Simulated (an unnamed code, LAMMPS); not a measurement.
# Glassy 48SiO2-28Al2O3-12SrO-12ZnO (mol %) (132 atoms): a short ab initio trajectory, part 3 of 3

Aim: follow glassy 48SiO2-28Al2O3-12SrO-12ZnO (mol %) (132 atoms) for a short time with forces from DFT, then look at structure and electrons in the last frame.

unnamed code; Kohn-Sham DFT, PBE, PAW (set soft_2), plane waves.

The cell: 19 Si, 22 Al, 5 Sr, 5 Zn and 81 O. The quench rate of 10 K/ps far exceeds what a furnace or splat quench reaches. The starting topology of bonds comes from the classical model. The Brillouin zone is sampled at Γ only, in a cell whose shortest periodic width is 12 Å.

So far, density (g/cm³): step 4 (structure statistics late in the run) 3.18.

### Step 5. Single point at the last frame (continued)

Density of states as counts of states in windows of 1 eV (from the Fermi level), total and the larger projections:

```
from (eV)  to (eV)  total   O p  Zn d   O s  Sr p
      -18      -17   63.2   0.4   0.1  49.5   0.9
      -17      -16   22.1   0.2   0.1  17.0   1.3
      -16      -15   20.0   0.3   0.0   1.9  17.4
      -15      -14   11.2   0.3   0.0   1.2   9.4
      -14      -10    0.0   0.0   0.0   0.0   0.0
      -10       -9    1.9   1.3   0.0   0.1   0.0
       -9       -8   12.9   8.7   0.1   0.7   0.0
       -8       -7   17.4  11.9   0.3   0.9   0.0
       -7       -6   39.4  27.0   3.5   0.8   0.0
       -6       -5   75.9  40.6  24.0   1.1   0.0
       -5       -4   76.4  49.9  14.5   1.7   0.1
       -4       -3   78.5  65.3   2.8   1.9   0.1
       -3       -2   95.6  85.9   2.1   1.3   0.1
       -2       -1   95.4  89.0   1.6   0.7   0.1
       -1        0   41.2  38.7   0.6   0.3   0.0
        0        1    1.5   1.4   0.0   0.0   0.0
        1        2    0.0   0.0   0.0   0.0   0.0
        2        3    0.1   0.0   0.0   0.0   0.0
        3        4    2.9   0.3   0.0   0.6   0.0
        4        5    6.7   1.1   0.0   0.9   0.0
```

The curve was stored every 0.10 eV, coarse against its broadening of 0.08 eV, so these counts are rough.

With fixed occupations the program's Fermi level is the highest filled level; weight inside the gap is the broadening of levels at its edges.

Between -26 and -18 eV lie 76 more states.

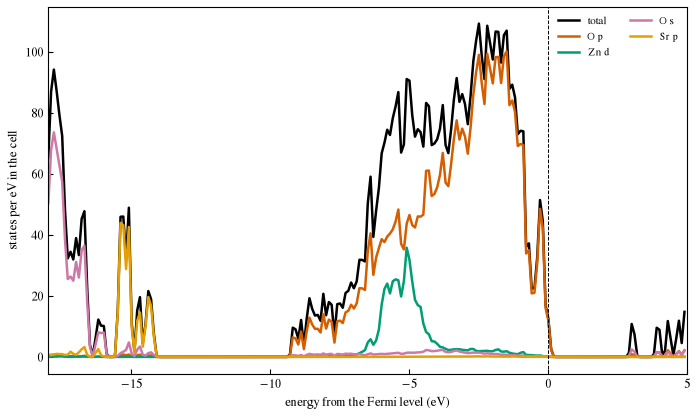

Total and projected density of states, with the broadening of the input.

The levels nearest the highest filled one (over half full), pooled over k-points and spins:

```
level less the highest filled one (eV)  occupation
                                -0.289           2
                                -0.272           2
                                -0.221           2
                                -0.180           2
                                -0.164           2
                                     0           2
                                  3.05           0
                                  3.96           0
                                  4.34           0
                                  4.69           0
                                  4.93           0
                                  5.03           0
```

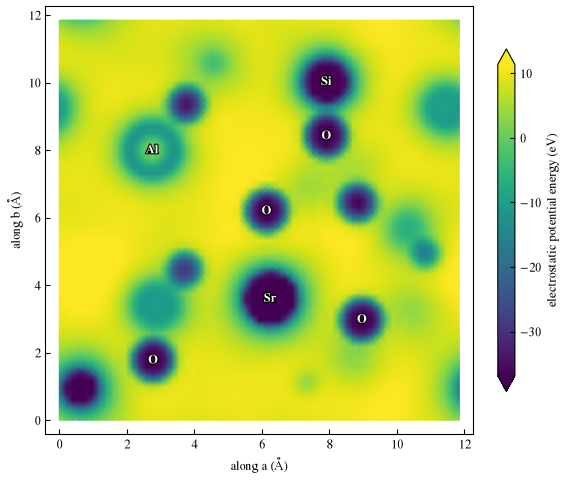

Electrostatic potential energy in the ab plane at fractional z = 0.062, with atoms of Si and Al and Sr and O within 0.2 Å of it. With pseudopotentials it is smooth inside the atoms' cores, unlike the true potential. The map starts off the cell's origin, so that atoms lie inside it.

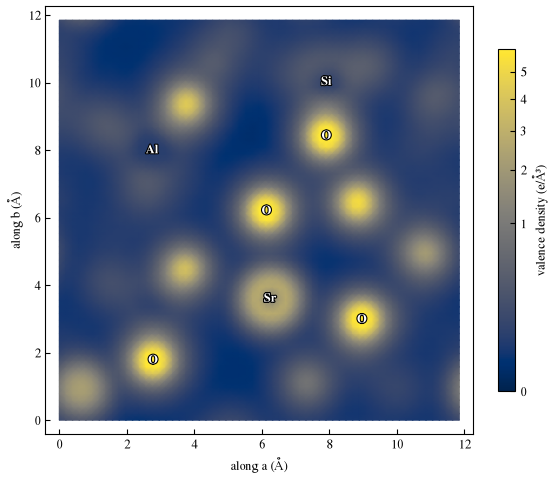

Valence density in the ab plane at fractional z = 0.062, with atoms of Si and Al and Sr and O within 0.2 Å of it. It is the smooth field of the valence electrons, not physical close to the nuclei. The map starts off the cell's origin, so that atoms lie inside it. The colour scale is stretched toward low values.

Mean Löwdin charges: Al +1.31, O -0.86, Si +1.70, Sr +1.85, Zn +1.51 e (they miss 1.1 % of the electrons, so they add up to more than the cell's charge).

A closer look about Si5, which bears the longest force: 17 atoms, nearest first, numbered in the order of the input, with positions taken from that point.

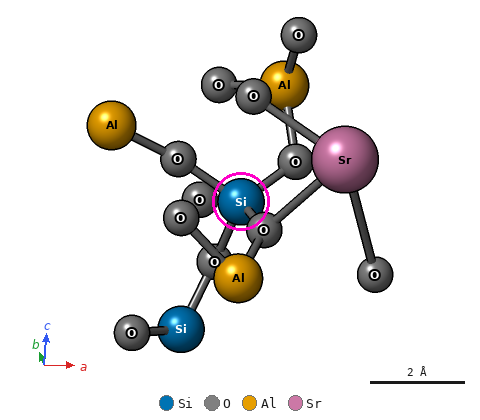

The atoms of the table, within 3.8 Å (arrows a, b, c point along x, y, z); some may hide others; the central atom is ringed.

```
atom      x      y      z  distance (Å)  bonds  Löwdin charge (e)     Fx     Fy  Fz (eV/Å)
 Si5   0.00   0.00   0.00          0.00      4               1.72  -3.50  -0.77      -2.06
O113   1.19   0.64   0.76          1.55      2              -0.83   1.74   1.97       1.33
 O66   0.34  -1.55  -0.18          1.60      3              -0.86  -0.48  -0.98      -0.93
O118  -1.41   0.09   0.86          1.65      2              -0.84  -0.26   0.31       0.16
O116  -0.36   0.74  -1.55          1.75      3              -0.80   0.68  -0.65       1.22
Al37   0.95   1.69   2.15          2.90      4               1.34   1.27   0.92      -0.95
Si14  -1.04   0.22  -2.94          3.12      4               1.70   0.60   1.09       0.01
Al39  -0.34  -3.12  -0.84          3.25      5               1.28   1.36   0.50       1.10
O112   2.81  -1.45  -1.08          3.34      2              -0.77   0.85  -0.75      -0.37
Al27  -2.94  -0.23   1.62          3.36      4               1.27   0.33  -0.94      -0.44
O132  -0.16  -1.85   2.84          3.39      3              -0.94  -0.05   0.15       0.16
 O64  -0.29   2.88   1.78          3.39      3              -0.88  -0.14  -0.39       1.24
O107  -0.44   3.35  -0.91          3.50      2              -0.97   1.18   0.31      -0.09
Sr46   1.81  -2.57   1.73          3.59      7               1.88   0.48   0.22      -0.37
 O68  -1.67  -3.16   0.44          3.60      3              -0.94  -0.20  -0.02      -0.46
O130  -2.21  -0.78  -2.79          3.65      2              -0.85  -1.20  -1.24       0.16
O131   1.04   0.69   3.55          3.76      3              -0.94  -0.57  -0.36       1.15
```

The column of bonds counts only the pairs O-Al within 2.27 Å, O-Si within 2.16 Å, O-Sr within 3.05 Å, O-Zn within 2.43 Å; other neighbours, such as metal atoms beside each other in a compound, aren't counted, and periodic images can show an atom twice.

### Step 6. Results

- mean temperature, second half: 380.1 K
- temperature swing, second half: 17.2 K
- slope of the conserved energy against time, by least squares: 0.1012 meV/atom/ps
- free energy per atom: -790.4205 eV/atom
- pressure: 2.888 GPa
- r.m.s. force component: 0.8564 eV/Å
- gap (highest filled to lowest empty level): 3.048 eV
- wall time of the 2 DFT runs: 26 min

**Reading.** Over the second half of 110 fs the temperature averages 380 K with swings of 17 K r.m.s. The conserved energy stays within 0.051 meV/atom, peak to peak. The run spans 0.11 ps, too short for its means to be equilibrium values. Counting bonds to Si and Al alone, not to Zn, 79 % of the oxygens join two of these atoms and 7 % one; 14 % join three. The highest filled and lowest empty levels differ by 3.05 eV (at Γ alone); a semilocal functional tends to put such gaps too low. In a disordered cell it changes from sample to sample, and tail or defect levels can set it.

What to keep in mind: The pressure of 2.9 GPa is that of one thermal frame at a volume set beforehand, without the kinetic term.

Wall times in the study that this comes from, which may hold more runs than are used here (Sr5Al22Zn5Si19O81, 132 atoms), on shared hosts:

| program | run | level | k-mesh | cutoff | hardware | wall time |
| --- | --- | --- | --- | --- | --- | --- |
| unnamed code | dynamics of 110 steps | PBE | 1×1×1 | 420 eV | 4 threads of Arm Neoverse V1 | 25 min |
| unnamed code | SCF and DOS | PBE | 1×1×1 | 420 eV | 4 threads of Arm Neoverse V1 | 45 s |

[Logs are printed without paths, hosts, clocks, repeated set-up lines and the standing remarks that a program may print on its own settings, such as how far it seeks lower states.]

[Hosts, paths, dates, database ids (printed as entryN), source tags and the programs' standing remarks are cut or masked in the printed files.]
